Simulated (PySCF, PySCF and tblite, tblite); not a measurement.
# C₁₀H₁₂: conformers and averaged spectra, part 2 of 2

PySCF and tblite. Atoms count from 0. The steps go on from the part before.

## Step 6: Shieldings, conformer 3: PBE0/pcSseg-1

The job: settings as JSON, then the geometry in Å.

```
{"job": {"xc": "PBE0", "basis": "pcSseg-1", "kind": "nmr", "pop": false}, "charge": 0, "multiplicity": 1}
C      5.135775     1.292270     1.021029
C      4.070470     1.017019     0.531447
C      2.866471     0.705914    -0.017279
C      1.800507     0.440583    -0.517376
C      0.517532     0.100613    -1.084575
C     -0.245037    -0.895428    -0.196609
C     -1.608699    -1.244787    -0.794988
C     -2.520801    -0.077081    -0.400295
C     -1.902190     0.528283     0.874429
C     -0.624614    -0.276769     1.150520
H      6.063932     1.532143     1.444650
H      0.674606    -0.338661    -2.075418
H     -0.070236     1.014030    -1.206660
H      0.376005    -1.786152    -0.064312
H     -1.569022    -1.391068    -1.874324
H     -1.970050    -2.169310    -0.341835
H     -2.553958     0.664781    -1.198991
H     -3.541885    -0.416414    -0.230715
H     -1.664159     1.581309     0.721981
H     -2.588658     0.470344     1.718194
H     -0.831952    -1.073950     1.866134
H      0.175554     0.341718     1.556038
```

What it wrote:

```text
coarse grid: 18304 points
cycle   1  E = -387.5133473425  dE =  1.462e+00  |g| = 4.663e-01  |ddm| = 4.594e+00
cycle   2  E = -387.5147020722  dE = -1.355e-03  |g| = 4.715e-01  |ddm| = 1.029e+00
cycle   3  E = -387.5701967017  dE = -5.549e-02  |g| = 1.063e-01  |ddm| = 5.347e-01
cycle   4  E = -387.5721298215  dE = -1.933e-03  |g| = 5.389e-02  |ddm| = 1.149e-01
cycle   5  E = -387.5727381474  dE = -6.083e-04  |g| = 1.896e-02  |ddm| = 5.194e-02
cycle   6  E = -387.5728286899  dE = -9.054e-05  |g| = 2.972e-03  |ddm| = 1.922e-02
cycle   7  E = -387.5728304424  dE = -1.752e-06  |g| = 1.493e-03  |ddm| = 3.444e-03
final grid: 176544 points
cycle   8  E = -387.6383837731  dE = -6.701e-05  |g| = 9.738e-03  |ddm| = 1.025e-01
cycle   9  E = -387.6383650330  dE =  1.874e-05  |g| = 1.309e-02  |ddm| = 2.116e-02
cycle  10  E = -387.6384063557  dE = -4.132e-05  |g| = 2.833e-03  |ddm| = 1.233e-02
cycle  11  E = -387.6384084970  dE = -2.141e-06  |g| = 7.447e-04  |ddm| = 2.968e-03
cycle  12  E = -387.6384086413  dE = -1.443e-07  |g| = 1.311e-04  |ddm| = 7.667e-04
cycle  13  E = -387.6384086445  dE = -3.221e-09  |g| = 7.273e-05  |ddm| = 1.784e-04
cycle  14  E = -387.6384086456  dE = -1.077e-09  |g| = 3.005e-05  |ddm| = 7.309e-05
cycle  15  E = -387.6384086458  dE = -2.174e-10  |g| = 5.073e-06  |ddm| = 2.588e-05
converged SCF energy = -387.6384086458

GIAO shielding tensors (ppm)
atom      isotropic    diamagn.    paramagn.     s11        s22        s33       span
  0 C      116.548     263.337    -146.789     39.057     40.005    270.582    231.525
  1 C      112.463     248.420    -135.958     23.125     23.308    290.955    267.830
  2 C      113.311     245.641    -132.330     35.756     38.441    265.736    229.980
  3 C      103.626     258.539    -154.912      1.626      9.346    299.908    298.282
  4 C      162.321     253.076     -90.755    137.303    168.684    180.977     43.674
  5 C      142.246     246.828    -104.582    125.664    143.555    157.519     31.855
  6 C      151.163     248.064     -96.900    124.600    154.619    174.271     49.671
  7 C      162.346     248.231     -85.885    130.696    174.399    181.944     51.248
  8 C      163.610     247.594     -83.984    131.593    175.553    183.685     52.092
  9 C      154.127     246.540     -92.413    128.519    159.808    174.054     45.535
 10 H       30.590      34.419      -3.829     25.027     25.073     41.671     16.644
 11 H       29.558      29.206       0.352     22.973     29.901     35.800     12.827
 12 H       29.621      30.742      -1.121     24.245     31.524     33.095      8.850
 13 H       29.478      32.402      -2.923     25.081     28.012     35.342     10.261
 14 H       30.329      30.285       0.044     25.817     28.298     36.871     11.053
 15 H       29.995      30.541      -0.545     24.607     27.801     37.579     12.972
 16 H       30.084      29.755       0.329     26.103     27.273     36.876     10.773
 17 H       29.930      28.441       1.489     24.549     27.503     37.739     13.190
 18 H       29.984      30.376      -0.392     25.515     27.808     36.629     11.114
 19 H       29.911      29.351       0.561     24.421     27.693     37.619     13.198
 20 H       30.094      31.386      -1.292     24.767     28.005     37.510     12.743
 21 H       29.563      31.052      -1.488     24.440     28.746     35.504     11.064
```

Wall time 45 s (1 thread of Arm Neoverse V1, shared host); peak memory 1.1 GiB.

This run: HOMO -7.12 eV, LUMO -0.43 eV; dipole 1.47 D.

## Step 7: The ensemble: properties at PBE0/pcSseg-1

The job: settings as JSON, then the geometry in Å.

```
{"job": {"study": "conf", "smiles": "C#CC#CCC1CCCC1", "search": {"seed": 2328, "n_embed": 90, "ff_keep": 18, "window": 3.0, "nmax": 9, "temps": [250, 273.15, 298.15, 323.15, 373.15], "t_ref": 298.15, "order": 0.0005}, "level": {"nmr": {"xc": "PBE0", "basis": "pcSseg-1"}}, "kind": "conf"}, "charge": 0, "multiplicity": 1}
C      4.774875     0.424095     1.044437
C      3.784330     0.152714     0.415626
C      2.662248    -0.150719    -0.288853
C      1.668679    -0.421282    -0.918526
C      0.472354    -0.739156    -1.662575
C     -0.809255    -0.406801    -0.888433
C     -0.919263     1.059126    -0.470424
C     -2.038508     1.046056     0.569533
C     -1.908508    -0.310425     1.286967
C     -0.927114    -1.144949     0.448187
H      5.638671     0.659412     1.589286
H      0.482534    -1.806949    -1.906077
H      0.484125    -0.177274    -2.602597
H     -1.665477    -0.662878    -1.522265
H      0.020760     1.374559    -0.013567
H     -1.137148     1.721848    -1.307694
H     -1.962439     1.883624     1.261339
H     -3.005386     1.114246     0.068262
H     -1.533093    -0.182672     2.301595
H     -2.879238    -0.801392     1.355766
H     -1.265708    -2.173012     0.321481
H      0.053371    -1.167966     0.927357
```

What it wrote:

```text
conformer  sym    E(xTB)   E(DFT)   G(298.15 K)  weight  dipole/D
    1     C1      0.098    0.224    0.012   0.4391    1.494
    2     C1      0.000    0.000    0.000   0.4482    1.278
    3     C1      0.195    0.464    0.818   0.1127    1.466

mean shielding (ppm) by class
class atoms           250 K   273.15 K   298.15 K   323.15 K   373.15 K
  0 C  0            116.412    116.409    116.406    116.403      116.4
  1 C  1            112.527    112.526    112.525    112.524    112.523
  2 C  2             112.17    112.194    112.217    112.236    112.267
  3 C  3            104.685    104.665    104.645    104.629    104.602
  4 C  4            161.355    161.342    161.332    161.323    161.312
  5 C  5             142.77    142.742    142.717    142.696    142.663
  6 C  6,9          151.625    151.609    151.596    151.585     151.57
  7 C  7,8          160.526    160.551    160.575    160.596    160.631
  8 H  10            30.577     30.577     30.576     30.576     30.576
  9 H  11,12         29.257     29.262     29.267     29.271     29.279
 10 H  13            29.918     29.914     29.909     29.906       29.9
 11 H  14,21         30.266      30.27     30.273     30.275     30.278
 12 H  15,20         29.938     29.936     29.933     29.931     29.929
 13 H  16,18         29.888      29.89     29.891     29.892     29.894
 14 H  17,19         29.962     29.961     29.961      29.96     29.959
```

Run time: 2.5 min. Hardware: 1 thread of Arm Neoverse V1, shared host. This counts the runs that the step sums up.

The search (ETKDG and KDG, MMFF94s, GFN2-xTB) embedded 90 structures, kept 3 distinct ones after the force field and 3 after xTB; 3 were carried on (window 3.0 kcal/mol at the search's own energies). Energies: PBE0/pcSseg-1 with D3(BJ).

The conformers at 298 K:

| no. | group | mirror pair | ΔE xTB | ΔE DFT | ΔG | weight (%) | μ (D) | C3–C4–C5–C6 (°) | A, B, C (GHz) |
| --- | --- | --- | --- | --- | --- | --- | --- | --- | --- |
| 1 | C1 | yes | 0.10 | 0.22 | 0.01 | 43.9 | 1.49 | -179 | 3.78, 0.53, 0.48 |
| 2 | C1 | yes | 0.00 | 0.00 | 0.00 | 44.8 | 1.28 | 58 | 2.51, 0.65, 0.60 |
| 3 | C1 | yes | 0.20 | 0.46 | 0.82 | 11.3 | 1.47 | 180 | 3.93, 0.55, 0.52 |

Energies in kcal/mol. ΔG holds xTB vibrations and rotation, symmetry numbers and mirror pairs.

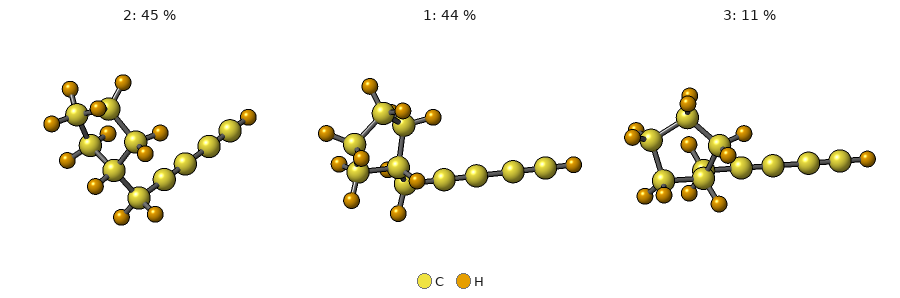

The conformers with their weights.

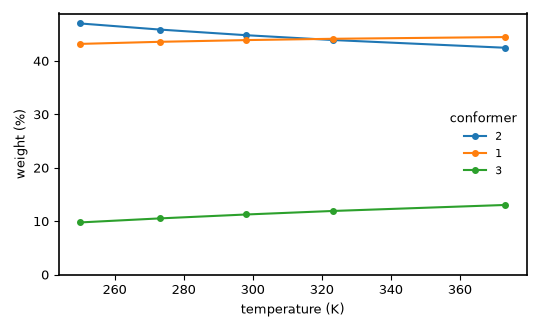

Weights against temperature.

How the weights hang on the way they are made:

| scheme | 2 | 1 | 3 | mean μ (D) |
| --- | --- | --- | --- | --- |
| DFT free energy | 45 | 44 | 11 | 1.39 |
| DFT energy, symmetry counted | 47 | 32 | 21 | 1.39 |
| DFT energy alone | 47 | 32 | 21 | 1.39 |
| xTB energy, symmetry counted | 39 | 33 | 28 | 1.40 |
| xTB free energy | 38 | 46 | 15 | 1.41 |
| lowest conformer only | 100 | 0 | 0 | 1.28 |
| equal weights | 33 | 33 | 33 | 1.41 |
| conformers found from three starts alone | 0 | 100 | 0 | 1.49 |

Shifts against references run at the same level (¹H TMS 31.72, ¹³C TMS 186.9 ppm of shielding), by class of atoms, at 298 K:

| atoms | environment | no. 2 | no. 1 | no. 3 | average |
| --- | --- | --- | --- | --- | --- |
| C3 | alkyne carbon | 81.4 | 82.9 | 83.3 | 82.3 |
| C2 | alkyne carbon | 75.8 | 73.9 | 73.6 | 74.7 |
| C1 | alkyne carbon | 74.4 | 74.4 | 74.5 | 74.4 |
| C0 | terminal alkyne carbon | 70.2 | 70.9 | 70.4 | 70.5 |
| C5 | sp3 CH in a ring | 42.6 | 45.7 | 44.7 | 44.2 |
| C6, C9 | sp3 CH2 in a ring | 33.9 | 37.1 | 34.3 | 35.3 |
| C7, C8 | sp3 CH2 in a ring | 27.0 | 26.4 | 23.9 | 26.4 |
| C4 | propargylic sp3 CH2 | 24.4 | 27.1 | 24.6 | 25.6 |
| H11, H12 | hydrogen on a propargylic sp3 CH2 | 2.66 | 2.32 | 2.13 | 2.45 |
| H16, H18 | hydrogen on an sp3 CH2 in a ring | 1.86 | 1.83 | 1.68 | 1.83 |
| H13 | hydrogen on an sp3 CH in a ring | 1.71 | 1.79 | 2.24 | 1.81 |
| H15, H20 | hydrogen on an sp3 CH2 in a ring | 1.56 | 2.04 | 1.67 | 1.78 |
| H17, H19 | hydrogen on an sp3 CH2 in a ring | 1.73 | 1.77 | 1.80 | 1.76 |
| H14, H21 | hydrogen on an sp3 CH2 in a ring | 1.81 | 0.98 | 1.77 | 1.44 |
| H10 | hydrogen on a terminal alkyne carbon | 1.13 | 1.16 | 1.13 | 1.14 |

Effective distances for nuclear Overhauser effects, ⟨r⁻⁶⟩^(−1/6) over all pairs of two classes (Å): H16···H17 1.96; H14···H15 1.98; H13···H15 2.43; H11···H13 2.57; H14···H16 2.61; H15···H17 2.64; H11···H14 2.87; H13···H17 2.94.

## Step 8: Summary of results

The summary covers parts 1 to 2.

| quantity | value |
| --- | --- |
| conformers | 3; the first in weight is no. 2 (C1), 45 % at 298 K |
| root-mean-square dipole | 1.40 D |
| averaged ¹³C shifts (PBE0/pcSseg-1) | 82.3, 74.7, 74.4, 70.5, 44.2, 35.3, 26.4, 25.6 ppm |
| averaged ¹H shifts (PBE0/pcSseg-1) | 2.45, 1.83, 1.81, 1.78, 1.76, 1.44, 1.14 ppm |

In words: At 298 K conformer 2 holds 45 % of the ensemble (47 % at 250 K, 42 % at 373 K). Among conformers over 5 %, H14, H21 differ by 0.83 ppm, while the average moves by 0.01 ppm from 250 to 373 K.
